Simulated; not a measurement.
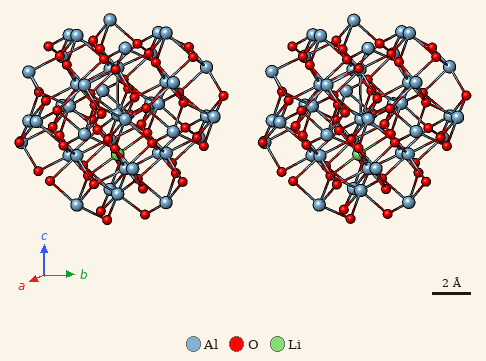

Two geometries of a defect cell of composition Al$_{48}$O$_{72}$Li (cell charge +1), drawn at one scale. One is the start of a relaxation, the other its converged end. A ball-and-stick model of the atoms within 5.8 Å of the atom that moves most (axes of the cell of the calculation (origin shifted)), seen slightly off an axis.

The calculation used DFT, PBEsol, PAW, plane waves. Settings: plane-wave cutoff 420 eV; k-point mesh 1 × 1 × 1; mesh shifted by (0.25, 0.25, 0.25); no spin polarisation; atoms relaxed in a fixed cell; force threshold 0.03 eV/Å; at most 80 steps.

**Which geometry has the lower energy?**

The left one is the relaxed one. Over 4 geometry steps the energy falls by 2.879 eV per cell of the calculation. Largest force component: 6 eV/Å at the start, 0.0092 eV/Å at the end. An Al atom moves most: 0.25 Å roughly along +c. Largest moves by element: Al 0.25 Å, O 0.10 Å, Li 0.09 Å. The cell doesn't change. Near-neighbour distances that change, for instance: Al–Li 1.899 → 2.147 Å, Al–Li 1.966 → 2.147 Å, Al–Al 2.687 → 2.537 Å, Al–O 1.777 → 1.920 Å. Among the angles between lasting bonds that change: Al–O–Li 59.4° → 67.5°, Al–O–Li 59.7° → 67.5°, Al–O–Li 61.3° → 67.5°.

Limits of the set-up: the cell is charged, on a uniform background, and energies carry no finite-size correction.

Run time: the PBEsol relaxation behind this (121 atoms in its input) took 8.4 s (wall time) on one NVIDIA GB300 GPU, with 8 threads of Arm Neoverse V2. Command: `dft run in.yaml --threads 8 --pin off --max-ram 118750MiB --runs-dir r --events-out ev --progress --plain --backend cuda --devices 0,`. The host was shared, and the program was a development build.
